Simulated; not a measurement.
## Nudged elastic band, with input and output: SiNH6F

- system: SiNH6F
- method: RKS PBE0-D4/def2-SVP

It belongs to a series of runs on one base structure; here: band between the two ends. Figures and captions count atoms from 1; the log counts them from 0 in places.

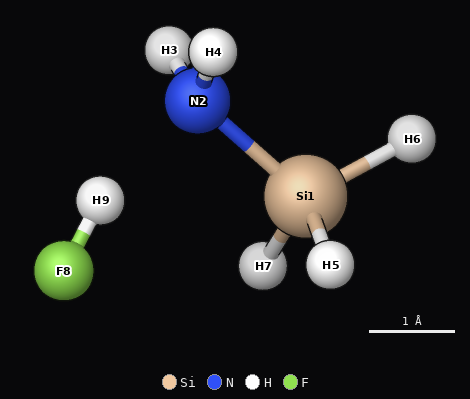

Fig. 1: The starting structure (ball-and-stick view, seen at a tilt; atoms are numbered from 1 in the order of the input). Bond lengths as drawn: F–H 0.95 Å, H–N 1.02 Å, H–Si 1.49 to 1.50 Å and N–Si 1.77 Å.

## Key numbers

- outcome: converged
- highest image above the start: 0.579 eV
- highest image above the end: 1.117 eV
- hardware: 1 thread of Arm Neoverse V2, 24 GiB of memory available, shared host
- wall time: 3.2 min
- peak memory: 0.14 GiB

## Remarks

Whether the highest image is a saddle point, and of what order, was not checked.

## Input file
```yaml
crystal:
  periodic: [false, false, false]
  atoms:
    - { symbol: Si, position_ang: [-0.11237, 0.221393, 0.099772] }
    - { symbol: "N", position_ang: [0.078038, -0.098911, 1.829364] }
    - { symbol: H, position_ang: [-0.782996, -0.252902, 2.350967] }
    - { symbol: H, position_ang: [0.648201, 0.572678, 2.340202] }
    - { symbol: H, position_ang: [1.254637, 0.344058, -0.472294] }
    - { symbol: H, position_ang: [-0.868045, 1.483432, -0.181501] }
    - { symbol: H, position_ang: [-0.862459, -0.923996, -0.480168] }
    - { symbol: F, position_ang: [1.375911, -2.308784, 1.268393] }
    - { symbol: H, position_ang: [0.930084, -1.557168, 1.644566] }
basis:
  gaussian: { orbitals: def2-SVP }
hamiltonian:
  xc: pbe0
  dispersion: d4
neb:
  order_check: false
  images: 7
  f_tol: 0.05
  max_iterations: 60
  final_atoms:
    - { symbol: Si, position_ang: [0.36540846, -0.15566198, -0.31807373] }
    - { symbol: "N", position_ang: [-0.10999433, -0.34363552, 2.29640399] }
    - { symbol: H, position_ang: [-1.00692434, -0.70826104, 2.61338227] }
    - { symbol: H, position_ang: [0.0942909, 0.47790974, 2.86361711] }
    - { symbol: H, position_ang: [0.73613562, -0.13051449, -1.77419786] }
    - { symbol: H, position_ang: [0.4427192, 1.25602535, 0.14413732] }
    - { symbol: H, position_ang: [-0.99254174, -0.75989197, -0.2563895] }
    - { symbol: F, position_ang: [1.53468509, -1.1139378, 0.31071173] }
    - { symbol: H, position_ang: [0.59722213, -1.04223229, 2.51970967] }
  initial_path:
    images:
      - { positions_ang: [[-0.11237, 0.221393, 0.099772], [0.078038, -0.098911, 1.829364], [-0.782996, -0.252902, 2.350967], [0.648201, 0.572678, 2.340202], [1.254637, 0.344058, -0.472294], [-0.868045, 1.483432, -0.181501], [-0.862459, -0.923996, -0.480168], [1.375911, -2.308784, 1.268393], [0.930084, -1.557168, 1.644566]] }
      - { positions_ang: [[-0.08754152, 0.17194788, 0.07735694], [0.06136028, -0.0830988, 1.91681425], [-0.80152603, -0.27210191, 2.44100612], [0.70907101, 0.48686418, 2.43183751], [1.28051149, 0.27055412, -0.47696857], [-0.83032441, 1.41788064, -0.24504014], [-0.82062681, -0.98314091, -0.48537447], [1.28038015, -2.1017429, 1.08978143], [0.86969684, -1.4273623, 1.64988792]] }
      - { positions_ang: [[-0.06271304, 0.12250276, 0.05494188], [0.04468256, -0.06728661, 2.0042645], [-0.82005606, -0.29130182, 2.53104525], [0.76994102, 0.40105036, 2.52347302], [1.30638598, 0.19705024, -0.48164315], [-0.79260382, 1.35232927, -0.30857928], [-0.77879462, -1.04228581, -0.49058093], [1.1848493, -1.89470181, 0.91116986], [0.80930969, -1.2975566, 1.65520985]] }
      - { positions_ang: [[-0.03788456, 0.07305765, 0.03252682], [0.02800483, -0.05147441, 2.09171475], [-0.8385861, -0.31050173, 2.62108437], [0.83081103, 0.31523654, 2.61510853], [1.33226047, 0.12354637, -0.48631772], [-0.75488323, 1.28677791, -0.37211841], [-0.73696243, -1.10143072, -0.4957874], [1.08931845, -1.68766071, 0.73255829], [0.74892253, -1.16775089, 1.66053177]] }
      - { positions_ang: [[-0.01305607, 0.02361253, 0.01011176], [0.01132711, -0.03566222, 2.179165], [-0.85711613, -0.32970165, 2.7111235], [0.89168103, 0.22942272, 2.70674404], [1.35813496, 0.05004249, -0.49099229], [-0.71716265, 1.22122655, -0.43565755], [-0.69513023, -1.16057562, -0.50099386], [0.9937876, -1.48061961, 0.55394671], [0.68853537, -1.03794519, 1.66585369]] }
      - { positions_ang: [[0.08156006, -0.0212061, -0.07193461], [-0.01900325, -0.11265554, 2.20847475], [-0.89456818, -0.4243415, 2.68668819], [0.6923335, 0.29154448, 2.74596231], [1.20263513, 0.00490324, -0.81179369], [-0.42719218, 1.22992625, -0.29070883], [-0.76948311, -1.06040471, -0.43984277], [1.12901197, -1.38894916, 0.49313797], [0.66570706, -1.03901697, 1.87931769]] }
      - { positions_ang: [[0.17617619, -0.06602472, -0.15398098], [-0.04933361, -0.18964887, 2.2377845], [-0.93202023, -0.51898135, 2.66225289], [0.49298597, 0.35366623, 2.78518058], [1.04713529, -0.040236, -1.13259508], [-0.13722172, 1.23862595, -0.14576011], [-0.84383599, -0.96023379, -0.37869168], [1.26423634, -1.29727871, 0.43232922], [0.64287875, -1.04008874, 2.09278168]] }
      - { positions_ang: [[0.27079233, -0.11084335, -0.23602736], [-0.07966397, -0.26664219, 2.26709424], [-0.96947229, -0.61362119, 2.63781758], [0.29363844, 0.41578798, 2.82439884], [0.89163546, -0.08537525, -1.45339647], [0.15274874, 1.24732565, -0.0008114], [-0.91818886, -0.86006288, -0.31754059], [1.39946072, -1.20560825, 0.37152047], [0.62005044, -1.04116052, 2.30624568]] }
      - { positions_ang: [[0.36540846, -0.15566198, -0.31807373], [-0.10999433, -0.34363552, 2.29640399], [-1.00692434, -0.70826104, 2.61338227], [0.0942909, 0.47790974, 2.86361711], [0.73613562, -0.13051449, -1.77419786], [0.4427192, 1.25602535, 0.14413732], [-0.99254174, -0.75989197, -0.2563895], [1.53468509, -1.1139378, 0.31071173], [0.59722213, -1.04223229, 2.51970967]] }
```

Launch command:
```bash
dft run input.yaml --threads 1 --pin off --max-ram 2048MiB --backend cpu --events-out ev --progress --plain --runs-dir out
```

## What the program printed
```
Engine: dft, aarch64-unknown-linux-gnu
Functional definition: PBE0
  parameter a = 0.25
  parameter kappa = 0.804
  parameter beta = 0.06672455060314922
  exchange = (1 - a)*pbe_x(kappa = kappa, mu = beta*pi^2/3) + a*exact_x
  correlation = pbe_c(beta = beta)
799 factors; integrals over basis functions are off by at most 3.8e-4 eV
mean field evaluation 1: about -12164.7631 eV, gradient 5.1e1 eV
mean field evaluation 2: about -12161.5203 eV, gradient 6.3e1 eV
mean field evaluation 4: about -12169.2984 eV, gradient 2.6e0 eV
mean field evaluation 8: about -12169.3157 eV, gradient 3.3e-2 eV
mean field -12169.31567146 eV, -447.2141022678 hartree, gradient 2.4e-5 eV, S^2 0.000000; 0 other end points of the search recorded, 0 dependent functions left out
the calculation of the forces begins
reference -12169.31569374 eV, -447.2141030866 hartree; 18, 18 occupied and 58, 58 virtual orbitals, 799 factors
799 factors; integrals over basis functions are off by at most 8.9e-4 eV
mean field evaluation 16: about -12161.4303 eV, gradient 6.6e1 eV
mean field -12169.85643383 eV, -447.2339749181 hartree, gradient 2.7e-5 eV, S^2 0.000000; 0 other end points of the search recorded, 0 dependent functions left out
[... from here on the field's lines of each further geometry are left out, up to the last ...]
NEB iter   1: max|band force component| = 4.792e0 eV/Å  barrier→ = 2.4424 eV  barrier← = 2.9812 eV  Δτ_max = 0.1984 Å  (209 SCF iters)
NEB iter   2: max|band force component| = 2.150e0 eV/Å  barrier→ = 1.1662 eV  barrier← = 1.7050 eV  Δτ_max = 0.1989 Å  (185 SCF iters)
NEB iter   3: max|band force component| = 2.892e0 eV/Å  barrier→ = 1.0258 eV  barrier← = 1.5646 eV  Δτ_max = 0.0992 Å  (186 SCF iters)
NEB iter   4: max|band force component| = 1.521e0 eV/Å  barrier→ = 0.8516 eV  barrier← = 1.3904 eV  Δτ_max = 0.1015 Å  (176 SCF iters)
NEB iter   5: max|band force component| = 1.168e0 eV/Å  barrier→ = 0.6938 eV  barrier← = 1.2326 eV  Δτ_max = 0.0998 Å  (178 SCF iters)
NEB iter   6: max|band force component| = 1.065e0 eV/Å  barrier→ = 0.5026 eV  barrier← = 1.0414 eV  Δτ_max = 0.0999 Å  (176 SCF iters)
NEB iter   7: max|band force component| = 1.574e0 eV/Å  barrier→ = 0.5375 eV  barrier← = 1.0763 eV  Δτ_max = 0.0501 Å  (177 SCF iters)
NEB iter   8: max|band force component| = 4.649e-1 eV/Å  barrier→ = 0.5455 eV  barrier← = 1.0843 eV  CI = image 2  Δτ_max = 0.1004 Å  (178 SCF iters)
NEB iter   9: max|band force component| = 3.705e-1 eV/Å  barrier→ = 0.5851 eV  barrier← = 1.1239 eV  CI = image 2  Δτ_max = 0.0987 Å  (179 SCF iters)
NEB iter  10: max|band force component| = 2.687e-1 eV/Å  barrier→ = 0.5857 eV  barrier← = 1.1245 eV  CI = image 2  Δτ_max = 0.0865 Å  (181 SCF iters)
NEB iter  11: max|band force component| = 2.537e-1 eV/Å  barrier→ = 0.5798 eV  barrier← = 1.1186 eV  CI = image 2  Δτ_max = 0.0551 Å  (179 SCF iters)
NEB iter  12: max|band force component| = 1.024e-1 eV/Å  barrier→ = 0.5791 eV  barrier← = 1.1179 eV  CI = image 2  Δτ_max = 0.0104 Å  (175 SCF iters)
the calculation of the forces begins
reference -12169.86048037 eV, -447.2341236259 hartree; 18, 18 occupied and 58, 58 virtual orbitals, 799 factors
799 factors; integrals over basis functions are off by at most 8.9e-4 eV
mean field -12168.73292044 eV, -447.1926865627 hartree, gradient 1.0e-5 eV, S^2 0.000000; 1 other end points of the search recorded, 0 dependent functions left out
the calculation of the forces begins
reference -12168.73294351 eV, -447.1926874104 hartree; 18, 18 occupied and 58, 58 virtual orbitals, 799 factors
NEB iter  13: max|band force component| = 4.806e-2 eV/Å  barrier→ = 0.5786 eV  barrier← = 1.1174 eV  CI = image 2  Δτ_max = 0.0000 Å  (309 SCF iters)
```

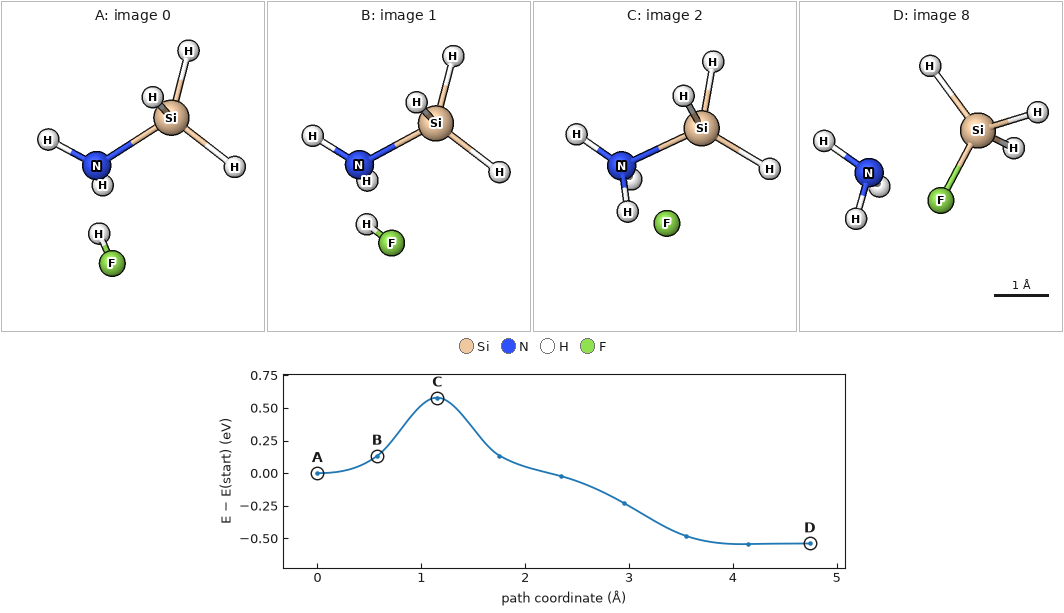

Fig. 2: Images of the last band (counted from 0; ball-and-stick, seen at a tilt) above the energy along the path; the line is a cubic interpolation that uses the forces. The highest image is number 2, 0.579 eV above the start and 1.117 eV above the end (the climbing image); the end lies 0.539 eV below the start. The path is 4.74 Å long. The band converged in 13 iterations.

```
Total energy: -12168.83658685 eV, -447.1964962331 hartree
Atom 0 at     0.073208    -0.097061     0.108599 Å, force    -0.008146     0.007895    -0.004573 eV/Å
Atom 1 at     0.121810    -0.174736     1.987759 Å, force     0.043503    -0.039237    -0.046183 eV/Å
Atom 2 at    -0.789023    -0.241180     2.439724 Å, force     0.003562     0.006817     0.014424 eV/Å
Atom 3 at     0.657018     0.573032     2.427146 Å, force    -0.021743     0.006628     0.019794 eV/Å
Atom 4 at     1.372930     0.261093    -0.517850 Å, force    -0.002835     0.000567     0.004377 eV/Å
Atom 5 at    -0.700607     1.204060    -0.022322 Å, force    -0.003540     0.005453    -0.005788 eV/Å
Atom 6 at    -0.865625    -1.070136    -0.509188 Å, force     0.000746     0.004639     0.001463 eV/Å
Atom 7 at     1.081568    -1.788564     0.742283 Å, force     0.007630    -0.026009    -0.003369 eV/Å
Atom 8 at     0.709723    -1.186707     1.743151 Å, force    -0.019178     0.033247     0.019854 eV/Å
Dipole moment:    -0.231514     0.397185     0.633745 e Å
this run last wrote the band of iteration 13 to [file]
```

## The last band as extended XYZ (Å, eV, eV/Å)
```
9
Properties=species:S:1:pos:R:3:forces:R:3 image=0 energy=-12169.41516
Si   -0.1124    0.2214    0.0998   -0.0063   0.0059  -0.0046
N     0.0780   -0.0989    1.8294    0.0069  -0.0038   0.0182
H    -0.7830   -0.2529    2.3510    0.0074   0.0019  -0.0111
H     0.6482    0.5727    2.3402   -0.0079  -0.0034  -0.0005
H     1.2546    0.3441   -0.4723   -0.0017  -0.0030   0.0004
H    -0.8680    1.4834   -0.1815    0.0008   0.0009  -0.0040
H    -0.8625   -0.9240   -0.4802    0.0007   0.0003   0.0023
F     1.3759   -2.3088    1.2684   -0.0018   0.0023   0.0008
H     0.9301   -1.5572    1.6446    0.0019  -0.0012  -0.0015
9
Properties=species:S:1:pos:R:3:forces:R:3 image=1 energy=-12169.28215
Si   -0.0346    0.0893    0.1368   -0.1268   0.2135   0.0320
N     0.0801   -0.1078    1.9183   -0.0365   0.0680  -0.0829
H    -0.8091   -0.2115    2.4038   -0.0095   0.0276  -0.0280
H     0.6274    0.6031    2.4003   -0.0241   0.0283  -0.0286
H     1.3289    0.2447   -0.4383   -0.0600  -0.0125   0.0846
H    -0.7830    1.3487   -0.1347   -0.1004   0.1683  -0.1148
H    -0.8221   -1.0339   -0.4397    0.0385   0.0488   0.0814
F     1.2246   -2.0334    0.9453    0.1558  -0.2736   0.2231
H     0.8487   -1.4194    1.6075    0.1630  -0.2683  -0.1668
9
Properties=species:S:1:pos:R:3:forces:R:3 image=2 energy=-12168.83656
Si    0.0732   -0.0971    0.1086   -0.0081   0.0079  -0.0046
N     0.1218   -0.1747    1.9878    0.0435  -0.0392  -0.0462
H    -0.7890   -0.2412    2.4397    0.0036   0.0068   0.0144
H     0.6570    0.5730    2.4271   -0.0217   0.0066   0.0198
H     1.3729    0.2611   -0.5179   -0.0028   0.0006   0.0044
H    -0.7006    1.2041   -0.0223   -0.0035   0.0055  -0.0058
H    -0.8656   -1.0701   -0.5092    0.0007   0.0046   0.0015
F     1.0816   -1.7886    0.7423    0.0076  -0.0260  -0.0034
H     0.7097   -1.1867    1.7432   -0.0192   0.0332   0.0199
9
Properties=species:S:1:pos:R:3:forces:R:3 image=3 energy=-12169.28001
Si    0.1593   -0.2435    0.0342    0.1125  -0.1390  -0.0649
N     0.1390   -0.2008    2.0395    0.0167  -0.0392   0.0107
H    -0.7922   -0.2386    2.4521   -0.0051   0.0119   0.0234
H     0.6497    0.5833    2.4438   -0.0097   0.0130   0.0212
H     1.3644    0.3165   -0.6535    0.0028   0.0456  -0.1275
H    -0.6292    1.0870    0.0959    0.0557  -0.1175   0.1026
H    -0.9126   -1.0446   -0.6350   -0.0455   0.0256  -0.1179
F     1.0333   -1.6925    0.4847   -0.0603   0.0906  -0.2422
H     0.6493   -1.0870    2.1377   -0.0671   0.1091   0.3945
9
Properties=species:S:1:pos:R:3:forces:R:3 image=4 energy=-12169.43870
Si    0.2307   -0.2518   -0.0286    0.0457  -0.0357  -0.0284
N     0.0922   -0.2634    2.0900   -0.0508  -0.0087   0.0046
H    -0.8688   -0.2249    2.4285   -0.0271  -0.0044  -0.0059
H     0.5815    0.5436    2.4782    0.0041  -0.0318   0.0183
H     1.2410    0.2810   -1.0078   -0.0461  -0.0166  -0.1295
H    -0.4711    1.0897    0.2119    0.0708  -0.0035   0.0429
H    -0.9209   -1.0282   -0.5881   -0.0055   0.0139   0.0120
F     1.2284   -1.5458    0.4148    0.0411   0.0887  -0.0345
H     0.5480   -1.1205    2.4004   -0.0322  -0.0018   0.1204
9
Properties=species:S:1:pos:R:3:forces:R:3 image=5 energy=-12169.64287
Si    0.2783   -0.2291   -0.1041    0.0385   0.0115  -0.0578
N     0.0132   -0.3164    2.1381   -0.0669  -0.0520   0.0280
H    -0.9416   -0.2466    2.4840   -0.0568  -0.0059   0.0474
H     0.5345    0.4762    2.5143   -0.0421  -0.0507   0.0363
H     1.0703    0.1642   -1.3211   -0.1213  -0.0856  -0.2271
H    -0.2430    1.1447    0.2505    0.1864   0.0440   0.0238
H    -0.9254   -1.0315   -0.4766    0.0002   0.0052   0.0760
F     1.4252   -1.3123    0.4316    0.1403   0.1774   0.0064
H     0.4495   -1.1695    2.4823   -0.0782  -0.0438   0.0669
9
Properties=species:S:1:pos:R:3:forces:R:3 image=6 energy=-12169.89544
Si    0.3164   -0.1918   -0.1891    0.0299   0.0093  -0.0355
N    -0.0570   -0.3674    2.1853   -0.0466  -0.0285   0.0167
H    -1.0011   -0.2884    2.5579   -0.0365  -0.0067   0.0383
H     0.4953    0.3917    2.5841   -0.0302  -0.0377   0.0373
H     0.8689    0.0339   -1.5692   -0.0888  -0.0721  -0.1279
H     0.0000    1.2037    0.2423    0.1298   0.0333  -0.0076
H    -0.9091   -1.0269   -0.3475    0.0083   0.0035   0.0649
F     1.5915   -1.0371    0.4210    0.0852   0.1357  -0.0050
H     0.3561   -1.2379    2.5146   -0.0510  -0.0368   0.0188
9
Properties=species:S:1:pos:R:3:forces:R:3 image=7 energy=-12169.95840
Si    0.3634   -0.1511   -0.3013   -0.0154   0.0046   0.0019
N    -0.1012   -0.3582    2.2778    0.0086   0.0044  -0.0059
H    -1.0572   -0.4455    2.6192    0.0008   0.0053  -0.0017
H     0.3507    0.3652    2.8358    0.0066  -0.0007  -0.0079
H     0.7250   -0.1227   -1.7610    0.0050   0.0057   0.0098
H     0.2517    1.2731    0.1150   -0.0087  -0.0033   0.0020
H    -0.9047   -0.9263   -0.2220    0.0017  -0.0040  -0.0095
F     1.6526   -0.9243    0.3456    0.0039  -0.0080   0.0073
H     0.3807   -1.2304    2.4902   -0.0025  -0.0041   0.0040
9
Properties=species:S:1:pos:R:3:forces:R:3 image=8 energy=-12169.95396
Si    0.3654   -0.1557   -0.3181   -0.0013   0.0011  -0.0014
N    -0.1100   -0.3436    2.2964    0.0090   0.0021   0.0032
H    -1.0069   -0.7083    2.6134   -0.0039   0.0011  -0.0014
H     0.0943    0.4779    2.8636   -0.0018  -0.0004  -0.0048
H     0.7361   -0.1305   -1.7742    0.0013  -0.0003  -0.0026
H     0.4427    1.2560    0.1441   -0.0012  -0.0017   0.0027
H    -0.9925   -0.7599   -0.2564    0.0012  -0.0005   0.0035
F     1.5347   -1.1139    0.3107   -0.0020   0.0024   0.0028
H     0.5972   -1.0422    2.5197   -0.0013  -0.0037  -0.0020
```
